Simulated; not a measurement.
# SrIrO$_{3}$: geometry relaxation (part 1 of 3)

SrIrO$_{3}$ (P4/mmm, 10 atoms in the cell), computed with DFT r2SCAN, scalar-relativistic, plane waves, PAW, spin-polarised.

Figures and captions count atoms from 1; the log counts them from 0 in places.

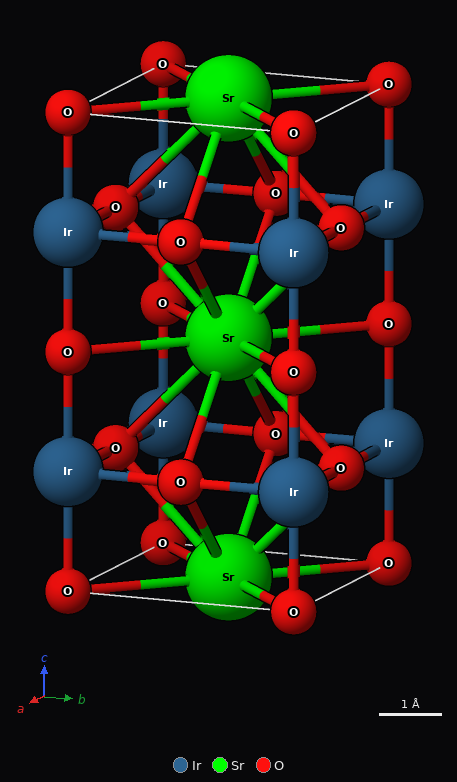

The input geometry (ball-and-stick view of the cell of the calculation, seen slightly off an axis).

Results in brief

```tsv
quantity	value
outcome	converged
space group (tolerance 0.01 Å)	P4/mmm (123)
electrons treated	90
free energy	−34420.5963 eV
Fermi energy	12.654 eV
gap on the k-point mesh	none (metallic)
net moment of the cell	2.16 μB
integrated absolute moment	2.25 μB
pressure	−3.98 GPa
final volume	127.01 Å³
largest force (length of the vector) at the end	under 0.001 eV/Å
final cell	a = 3.978 Å, b = 3.978 Å, c = 8.026 Å, α = 90.00°, β = 90.00°, γ = 90.00°
hardware	4 threads of INTEL XEON PLATINUM @ 2.10GHz (Emerald Rapids), 24 GiB of memory available, shared host
wall time	56 s (CPU time 3.5 min)
peak memory	1.1 GiB
```

Spin–orbit coupling is left out, which matters for Ir.

Input file
```yaml
crystal:
  lattice:
    - [3.9885274059, 0.0, 0.0]
    - [0.0, 3.9885274059, 0.0]
    - [0.0, 0.0, 7.9838017649]
  atoms:
    - { symbol: Ir, position: [0.0, 0.0, 0.2501652265], spin: 1.0 }
    - { symbol: Ir, position: [0.0, 0.0, 0.7498347735], spin: 1.0 }
    - { symbol: Sr, position: [0.5, 0.5, 0.5] }
    - { symbol: Sr, position: [0.5, 0.5, 0.0] }
    - { symbol: O, position: [0.0, 0.5, 0.2490964519] }
    - { symbol: O, position: [0.0, 0.5, 0.7509035481] }
    - { symbol: O, position: [0.5, 0.0, 0.2490964519] }
    - { symbol: O, position: [0.5, 0.0, 0.7509035481] }
    - { symbol: O, position: [0.0, 0.0, 0.5] }
    - { symbol: O, position: [0.0, 0.0, 0.0] }
basis:
  ecutwfc: 500
  ecutrho_ratio: 4
kpoints:
  mp_grid: { grid: [6, 6, 4] }
hamiltonian:
  xc: r2scan
scf:
  occupations: { method: gaussian, width: 0.05 }
output:
  forces: true
  stress: true
  eigenvalues: true
  populations: true
magnetization:
  spin_polarized: true
relax:
  f_tol: 0.02
  max_steps: 40
  cell: { stress_tol: 0.2, fix: [volume] }
```

Launched with:
```bash
dft run input.yaml --threads 4 --pin off --max-ram 10240MiB --backend cpu --events-out ev --progress --plain --runs-dir out
```

The program's output
```
Engine: dft, x86_64-unknown-linux-gnu
Pseudopotentials: kind: paw
Pseudopotential: Ir, paw, valence charge 17, recommended cutoff 500 eV (meta_gga), Ir.paw
Pseudopotential: Sr, paw, valence charge 10, recommended cutoff 500 eV (meta_gga), Sr.paw
Pseudopotential: O, paw, valence charge 6, recommended cutoff 500 eV (meta_gga), O.paw
Functional definition: r2SCAN
  parameter k0 = 0.174
  parameter k1 = 0.065
  parameter a1 = 4.9479
  exchange = r2scan_x(k0 = k0, k1 = k1, a1 = a1)
  correlation = r2scan_c
Crystal: 10 atoms, lattice volume = 127.009 Å³
Basis set: ecut = 500 eV, 3197 PW (Γ), exchange–correlation on 120×120×240 points (64 copies of the dense FFT grid, shifted against one another)
Bands: 56, of which v1, the nominal top of the filled ones, is band 45 counted from 1 (44 counted from 0)
Symmetry: 16 space group operations
Space group: P4/mmm (ITA 123), of the structure as read, at distance tolerance 5.0e-5 Å
Magnetic group: BNS 123.339 (UNI 999), of the structure as read, at distance tolerance 5.0e-5 Å
k-points: 30 of 144
Non-local potential: Ir, projectors of the file, l = 0: 3, l = 1: 2, l = 2: 2, l = 3: 1
Non-local potential: Sr, projectors of the file, l = 0: 3, l = 1: 2, l = 2: 2
Non-local potential: O, projectors of the file, l = 0: 2, l = 1: 2, l = 2: 1
PAW form: soft (Blöchl's): semilocal exchange-correlation on the pseudo side does not see the compensation charge
PAW frozen core: Ir, regenerated for the run's functional (the file was generated under x = pbe(κ = 0.804, μ = 0.2195149727645171), c = pbe(β = 0.06672455060314922))
PAW frozen core: Sr, regenerated for the run's functional (the file was generated under x = pbe(κ = 0.804, μ = 0.2195149727645171), c = pbe(β = 0.06672455060314922))
PAW frozen core: O, regenerated for the run's functional (the file was generated under x = pbe(κ = 0.804, μ = 0.2195149727645171), c = pbe(β = 0.06672455060314922))
PAW one-centre angular grid: Ir, 590 points (default); XC on 160 Gauss nodes
PAW one-centre angular grid: Sr, 302 points (default); XC on 160 Gauss nodes
PAW one-centre angular grid: O, 302 points (default); XC on 160 Gauss nodes
Initial density: superposition of atomic densities (chi_scale 0.1, normalization cell, long waves kept (reshape's long-wave potential 0.01 eV rms))
Starting moments: Σ|m| = 2 μB on 2 of 10 sites
Initial wavefunctions: pseudopotential atomic-orbital guess
Functional: x = r2scan, c = r2scan; τ floored in thin density (d = 2e-4 eV/Å³)
SCF iter   1: F=—  HF=-34420.308231 eV  |F-HF|=—  |Δ(HF+E_count)|=         —  Δρ=4.32e-2 (↑4.32e-2 ↓3.57e-2)  dr2=5.18e0  dr2_τ=1.71e-1  dr2_m=7.73e-2  M=2.219 μB ∫|m|=2.255 μB  β_m=1.00  ethr=3.10e-3  ⟨swp⟩=8.2  Hψ=14995  notcnv=0  defer=9
Mixer restart at iter 1: flushing history
preconditioner: auto → Kerker (q_TF=auto, 2.576 Å⁻¹)  [metal: Δε(μ)=0.018 eV  Ē_g=13.518 eV  σ=0.050 eV  W_gap=0.20  n_scr=38 (ndim 8)  ℏωp=27.6 eV  f_vac=0.000  D(μ)=5.98/eV (n_scr^D=54)]
spin=Collinear: Kerker preconditioning applied to the charge; magnetization (m = ρ↑ − ρ↓) channel mixes plain (no charge-response kernel on spin).
SCF iter   2: F=—  HF=-34420.910488 eV  |F-HF|=—  |Δ(HF+E_count)|=   6.02e-1  Δρ=3.19e-2 (↑3.19e-2 ↓2.89e-2)  dr2=3.33e0  dr2_τ=2.91e-2  dr2_m=1.11e-2  M=2.249 μB ∫|m|=2.303 μB  β_m=1.00  ethr=3.10e-3  ⟨swp⟩=2.0  Hψ=4307  notcnv=0  defer=265  κ⁻¹=1.0e0(r=1)
SCF iter   3: F=—  HF=-34420.709579 eV  |F-HF|=—  |Δ(HF+E_count)|=   2.01e-1  Δρ=1.30e-2 (↑1.02e-2 ↓1.30e-2)  dr2=7.93e-1  dr2_τ=9.22e-3  dr2_m=7.59e-3  M=2.262 μB ∫|m|=2.363 μB  β_m=1.00  ethr=3.10e-3  ⟨swp⟩=3.3  Hψ=5688  notcnv=0  defer=269  κ⁻¹=1.5e-1(r=2)
SCF iter   4: F=—  HF=-34420.542587 eV  |F-HF|=—  |Δ(HF+E_count)|=   1.67e-1  Δρ=6.46e-3 (↑6.46e-3 ↓5.60e-3)  dr2=1.44e-1  dr2_τ=2.32e-3  dr2_m=4.37e-3  M=2.249 μB ∫|m|=2.348 μB  β_m=1.00  ethr=8.81e-4  ⟨swp⟩=2.7  Hψ=6172  notcnv=0  defer=291  κ⁻¹=1.2e-2(r=3)
SCF iter   5: F=—  HF=-34420.448848 eV  |F-HF|=—  |Δ(HF+E_count)|=         —  Δρ=4.41e-3 (↑3.72e-3 ↓4.41e-3)  dr2=5.30e-2  dr2_τ=1.52e-3  dr2_m=1.19e-3  M=2.147 μB ∫|m|=2.229 μB  β_m=1.00  ethr=1.60e-4  ⟨swp⟩=3.4  Hψ=6335  notcnv=0  defer=291
Mixer restart at iter 5: flushing history
SCF iter   6: F=—  HF=-34420.501275 eV  |F-HF|=—  |Δ(HF+E_count)|=   5.24e-2  Δρ=3.02e-3 (↑2.92e-3 ↓3.02e-3)  dr2=3.51e-2  dr2_τ=5.32e-4  dr2_m=9.84e-5  M=2.155 μB ∫|m|=2.233 μB  β_m=1.00  ethr=5.88e-5  ⟨swp⟩=1.0  Hψ=3369  notcnv=0  defer=291  κ⁻¹=1.0e0(r=1)
SCF iter   7: F=—  HF=-34420.563279 eV  |F-HF|=—  |Δ(HF+E_count)|=   6.20e-2  Δρ=2.00e-3 (↑2.00e-3 ↓1.99e-3)  dr2=2.19e-2  dr2_τ=1.98e-4  dr2_m=2.71e-5  M=2.169 μB ∫|m|=2.245 μB  β_m=1.00  ethr=3.90e-5  ⟨swp⟩=1.0  Hψ=3360  notcnv=0  defer=291  κ⁻¹=8.5e-2(r=2)
SCF iter   8: F=—  HF=-34420.593763 eV  |F-HF|=—  |Δ(HF+E_count)|=   3.05e-2  Δρ=1.12e-3 (↑1.05e-3 ↓1.12e-3)  dr2=8.05e-3  dr2_τ=5.37e-5  dr2_m=9.36e-6  M=2.179 μB ∫|m|=2.258 μB  β_m=1.00  ethr=2.43e-5  ⟨swp⟩=2.6  Hψ=5644  notcnv=0  defer=291  κ⁻¹=3.8e-2(r=3)
SCF iter   9: F=—  HF=-34420.585286 eV  |F-HF|=—  |Δ(HF+E_count)|=   8.48e-3  Δρ=6.80e-4 (↑6.21e-4 ↓6.80e-4)  dr2=8.15e-4  dr2_τ=3.15e-5  dr2_m=1.77e-5  M=2.180 μB ∫|m|=2.261 μB  β_m=1.00  ethr=8.94e-6  ⟨swp⟩=2.0  Hψ=6279  notcnv=0  defer=291  κ⁻¹=5.7e-3(r=4)
SCF iter  10: F=—  HF=-34420.591316 eV  |F-HF|=—  |Δ(HF+E_count)|=   6.03e-3  Δρ=3.51e-4 (↑3.09e-4 ↓3.51e-4)  dr2=2.08e-4  dr2_τ=7.19e-6  dr2_m=6.13e-6  M=2.178 μB ∫|m|=2.256 μB  β_m=1.00  ethr=9.05e-7  ⟨swp⟩=2.1  Hψ=5426  notcnv=0  defer=291  κ⁻¹=2.1e-3(r=5)
SCF iter  11: F=—  HF=-34420.593857 eV  |F-HF|=—  |Δ(HF+E_count)|=   2.54e-3  Δρ=2.11e-4 (↑1.64e-4 ↓2.11e-4)  dr2=1.05e-4  dr2_τ=2.15e-6  dr2_m=2.60e-6  M=2.177 μB ∫|m|=2.255 μB  β_m=1.00  ethr=2.32e-7  ⟨swp⟩=2.1  Hψ=5463  notcnv=0  defer=291  κ⁻¹=5.3e-4(r=6)
SCF iter  12: F=—  HF=-34420.594380 eV  |F-HF|=—  |Δ(HF+E_count)|=   5.23e-4  Δρ=1.29e-4 (↑1.29e-4 ↓9.86e-5)  dr2=2.92e-5  dr2_τ=7.11e-7  dr2_m=1.04e-6  M=2.177 μB ∫|m|=2.256 μB  β_m=1.00  ethr=1.16e-7  ⟨swp⟩=2.0  Hψ=5855  notcnv=0  defer=291  κ⁻¹=1.8e-4(r=7)
SCF iter  13: F=—  HF=-34420.594587 eV  |F-HF|=—  |Δ(HF+E_count)|=   2.07e-4  Δρ=5.42e-5 (↑4.80e-5 ↓5.42e-5)  dr2=5.76e-6  dr2_τ=1.37e-7  dr2_m=2.67e-7  M=2.176 μB ∫|m|=2.254 μB  β_m=1.00  ethr=3.24e-8  ⟨swp⟩=2.0  Hψ=5937  notcnv=0  defer=291  κ⁻¹=6.9e-5(r=8)
SCF iter  14: F=—  HF=-34420.594621 eV  |F-HF|=—  |Δ(HF+E_count)|=   3.44e-5  Δρ=2.64e-5 (↑2.49e-5 ↓2.64e-5)  dr2=1.31e-6  dr2_τ=5.01e-8  dr2_m=3.86e-8  M=2.175 μB ∫|m|=2.254 μB  β_m=1.00  ethr=6.40e-9  ⟨swp⟩=2.0  Hψ=5792  notcnv=0  defer=291  κ⁻¹=3.9e-5(r=8)
SCF iter  15: F=—  HF=-34420.594626 eV  |F-HF|=—  |Δ(HF+E_count)|=   5.07e-6  Δρ=1.28e-5 (↑1.20e-5 ↓1.28e-5)  dr2=3.60e-7  dr2_τ=1.28e-8  dr2_m=2.48e-8  M=2.175 μB ∫|m|=2.254 μB  β_m=1.00  ethr=1.45e-9  ⟨swp⟩=2.1  Hψ=4728  notcnv=0  defer=291  κ⁻¹=1.1e-5(r=8)
SCF iter  16: F=—  HF=-34420.594627 eV  |F-HF|=—  |Δ(HF+E_count)|=   1.26e-6  Δρ=4.83e-6 (↑4.83e-6 ↓3.90e-6)  dr2=6.55e-8  dr2_τ=1.80e-9  dr2_m=4.12e-9  M=2.175 μB ∫|m|=2.254 μB  β_m=1.00  ethr=4.00e-10  ⟨swp⟩=2.0  Hψ=5479  notcnv=0  defer=291  κ⁻¹=3.4e-6(r=8)
SCF iter  17: F=-34420.594627 eV  HF=-34420.594627 eV  |F-HF|=4.80e-9  |Δ(HF+E_count)|=   4.99e-8  Δρ=2.69e-6 (↑2.69e-6 ↓2.34e-6)  dr2=2.75e-8  dr2_τ=6.10e-10  dr2_m=1.19e-9  M=2.175 μB ∫|m|=2.254 μB  ethr=7.28e-11  ⟨swp⟩=10.1  Hψ=14391  notcnv=0
SCF 1 converged in 17 iterations: F = -34420.594627 eV  dr2 = 2.75e-8
  greatest PAW one-centre occupation: 1.001 electrons in one spin orbital (limit 2), on the Ir atom at site 1 (counted from 0), in its partial waves of l = 1
relax step   1: F+E_penalty+E_count = -34420.59462746 eV  Δ(F+E_penalty+E_count) = +0.000e0 eV  max|allowed force component| = 6.313e-2 eV/Å  Δτ_max = 0.0000 Å  P = -3.991 GPa  Ω = 127.009 Å³  fix = [volume]  reactions: volume -3.991 GPa  (17 SCF iters, dr2 threshold 1.00e-7 eV, accepted)
Basis set: ecut = 500 eV, 3205 PW (Γ), exchange–correlation on 120×120×240 points (64 copies of the dense FFT grid, shifted against one another)
Initial density: handed on by an earlier stage of this run
Starting moments: Σ|m| = 2 μB on 2 of 10 sites; this step starts from the density that it was given
Initial wavefunctions: those handed on with the density
iter 1 solved again at ethr=1.91e-7 eV; its pass at ethr=3.10e-3 eV (dr2=1.72e-4 eV) is discarded
SCF iter   1: F=—  HF=-34420.595048 eV  |F-HF|=—  |Δ(HF+E_count)|=         —  Δρ=3.77e-4 (↑2.96e-4 ↓3.77e-4)  dr2=1.76e-4  dr2_τ=4.88e-4  dr2_m=5.59e-5  M=2.175 μB ∫|m|=2.254 μB  β_m=1.00  ethr=1.91e-7  ⟨swp⟩=2.4  Hψ=13132  notcnv=0
preconditioner: auto → Kerker (q_TF=auto, 2.182 Å⁻¹)  [metal: Δε(μ)=0.014 eV  Ē_g=13.750 eV  σ=0.050 eV  W_gap=0.16  n_scr=16 (ndim 8)  ℏωp=27.6 eV  f_vac=0.003  D(μ)=4.29/eV (n_scr^D=38)]
spin=Collinear: Kerker preconditioning applied to the charge; magnetization (m = ρ↑ − ρ↓) channel mixes plain (no charge-response kernel on spin).
SCF iter   2: F=—  HF=-34420.595299 eV  |F-HF|=—  |Δ(HF+E_count)|=   2.51e-4  Δρ=2.20e-4 (↑1.92e-4 ↓2.20e-4)  dr2=1.20e-4  dr2_τ=1.14e-6  dr2_m=3.71e-6  M=2.175 μB ∫|m|=2.254 μB  β_m=1.00  ethr=1.91e-7  ⟨swp⟩=2.1  Hψ=5639  notcnv=0  κ⁻¹=1.0e0(r=1)
SCF iter   3: F=—  HF=-34420.595299 eV  |F-HF|=—  |Δ(HF+E_count)|=   4.14e-7  Δρ=1.40e-4 (↑1.32e-4 ↓1.40e-4)  dr2=6.63e-5  dr2_τ=4.77e-7  dr2_m=2.32e-7  M=2.176 μB ∫|m|=2.254 μB  β_m=1.00  ethr=1.33e-7  ⟨swp⟩=1.4  Hψ=3447  notcnv=0  κ⁻¹=2.4e-2(r=2)
SCF iter   4: F=—  HF=-34420.595289 eV  |F-HF|=—  |Δ(HF+E_count)|=   9.64e-6  Δρ=6.46e-5 (↑5.02e-5 ↓6.46e-5)  dr2=1.32e-5  dr2_τ=2.16e-7  dr2_m=1.01e-6  M=2.176 μB ∫|m|=2.254 μB  β_m=1.00  ethr=7.36e-8  ⟨swp⟩=2.2  Hψ=4854  notcnv=0  κ⁻¹=2.0e-3(r=3)
SCF iter   5: F=—  HF=-34420.595296 eV  |F-HF|=—  |Δ(HF+E_count)|=   6.89e-6  Δρ=2.86e-5 (↑2.23e-5 ↓2.86e-5)  dr2=3.70e-6  dr2_τ=3.77e-8  dr2_m=4.22e-8  M=2.176 μB ∫|m|=2.254 μB  β_m=1.00  ethr=1.47e-8  ⟨swp⟩=2.0  Hψ=5588  notcnv=0  κ⁻¹=5.9e-4(r=4)
SCF iter   6: F=—  HF=-34420.595298 eV  |F-HF|=—  |Δ(HF+E_count)|=   1.87e-6  Δρ=1.86e-5 (↑1.86e-5 ↓1.43e-5)  dr2=1.33e-6  dr2_τ=1.06e-8  dr2_m=1.13e-8  M=2.176 μB ∫|m|=2.254 μB  β_m=1.00  ethr=4.11e-9  ⟨swp⟩=2.0  Hψ=5034  notcnv=0  κ⁻¹=1.8e-4(r=5)
SCF iter   7: F=—  HF=-34420.595298 eV  |F-HF|=—  |Δ(HF+E_count)|=   3.55e-7  Δρ=6.79e-6 (↑6.79e-6 ↓5.59e-6)  dr2=4.29e-7  dr2_τ=2.30e-9  dr2_m=8.34e-9  M=2.176 μB ∫|m|=2.254 μB  β_m=1.00  ethr=1.48e-9  ⟨swp⟩=2.2  Hψ=5412  notcnv=0  κ⁻¹=5.6e-5(r=6)
SCF iter   8: F=-34420.595298 eV  HF=-34420.595298 eV  |F-HF|=1.79e-7  |Δ(HF+E_count)|=   7.40e-8  Δρ=8.31e-6 (↑6.54e-6 ↓8.31e-6)  dr2=2.71e-7  dr2_τ=3.57e-9  dr2_m=4.47e-9  M=2.176 μB ∫|m|=2.254 μB  ethr=4.68e-10  ⟨swp⟩=5.0  Hψ=13629  notcnv=0
SCF 2 converged in 8 iterations: F = -34420.595298 eV  dr2 = 2.71e-7
[... from here on the iterations of each SCF are left out, up to the last one ...]
relax step   2: F+E_penalty+E_count = -34420.59529811 eV  Δ(F+E_penalty+E_count) = -6.707e-4 eV  max|allowed force component| = 3.483e-2 eV/Å  Δτ_max = 0.0031 Å  P = -3.991 GPa  Ω = 127.009 Å³  energy of the carried Pulay correction = +4.018e-15 eV  fix = [volume]  reactions: volume -3.991 GPa  (8 SCF iters, dr2 threshold 4.21e-7 eV, accepted)
Basis set: ecut = 500 eV, 3221 PW (Γ), exchange–correlation on 120×120×240 points (64 copies of the dense FFT grid, shifted against one another)
preconditioner: auto → Kerker (q_TF=auto, 2.182 Å⁻¹)  [metal: Δε(μ)=0.007 eV  Ē_g=13.756 eV  σ=0.050 eV  W_gap=0.08  n_scr=16 (ndim 8)  ℏωp=27.6 eV  f_vac=0.003  D(μ)=3.86/eV (n_scr^D=28)]
spin=Collinear: Kerker preconditioning applied to the charge; magnetization (m = ρ↑ − ρ↓) channel mixes plain (no charge-response kernel on spin).
SCF 3 converged in 11 iterations: F = -34420.596213 eV  dr2 = 2.85e-8
relax step   3: F+E_penalty+E_count = -34420.59621341 eV  Δ(F+E_penalty+E_count) = -9.153e-4 eV  max|allowed force component| = 2.858e-2 eV/Å  Δτ_max = 0.0060 Å  P = -3.985 GPa  Ω = 127.009 Å³  energy of the carried Pulay correction = -1.175e-17 eV  fix = [volume]  reactions: volume -3.985 GPa  (11 SCF iters, dr2 threshold 2.75e-7 eV, accepted)
preconditioner: auto → Kerker (q_TF=auto, 2.182 Å⁻¹)  [metal: Δε(μ)=0.016 eV  Ē_g=13.752 eV  σ=0.050 eV  W_gap=0.18  n_scr=16 (ndim 8)  ℏωp=27.6 eV  f_vac=0.004  D(μ)=3.90/eV (n_scr^D=30)]
spin=Collinear: Kerker preconditioning applied to the charge; magnetization (m = ρ↑ − ρ↓) channel mixes plain (no charge-response kernel on spin).
SCF 4 converged in 9 iterations: F = -34420.596278 eV  dr2 = 1.69e-8
relax step   4: F+E_penalty+E_count = -34420.59627814 eV  Δ(F+E_penalty+E_count) = -6.472e-5 eV  max|allowed force component| = 1.694e-4 eV/Å  Δτ_max = 0.0019 Å  P = -3.984 GPa  Ω = 127.009 Å³  energy of the carried Pulay correction = +2.350e-17 eV  fix = [volume]  reactions: volume -3.984 GPa  (9 SCF iters, dr2 threshold 5.11e-8 eV, accepted)
Initial wavefunctions: pseudopotential atomic-orbital guess (no wavefunctions were taken with the density)
iter 1 solved again at ethr=4.97e-7 eV; its pass at ethr=3.10e-3 eV (dr2=4.47e-4 eV) is discarded
```
